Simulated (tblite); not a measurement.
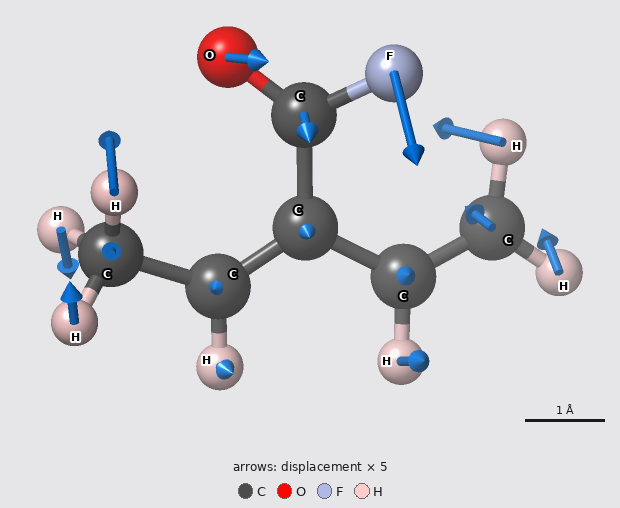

This is a relaxation of C₆H₇FO. The starting structure is drawn; blue arrows show the displacements, magnified 5 times. The two geometries are superimposed by the best rigid fit.

A ball-and-stick model, seen at a tilt.

Theory: tblite 0.8.0, GFN2-xTB geometry optimisation, gas phase. 

**What happened in the run?**

The atom that moves furthest after the best rigid fit is the F atom (0.30 Å). Largest moves by element: F 0.30 Å, H 0.30 Å, O 0.14 Å, C 0.13 Å. Near-neighbour distances that change, for instance: C–C 1.514 → 1.481 Å, C–C 1.498 → 1.466 Å, C–O 1.217 → 1.186 Å, C–F 1.348 → 1.370 Å. Bond angles that change, for instance: C–C–F 117.8° → 112.2°, C–C–O 125.7° → 129.8°, H–C–H 106.9° → 110.1°. Over 71 geometry steps the energy falls by 0.146 eV.

Run time: the GFN2-xTB geometry optimisation behind this (15 atoms in its input) took 0.3 s of wall time on one thread of Arm Neoverse V2, with a peak memory of 0.18 GiB. The host was shared with other jobs, which can slow a run.
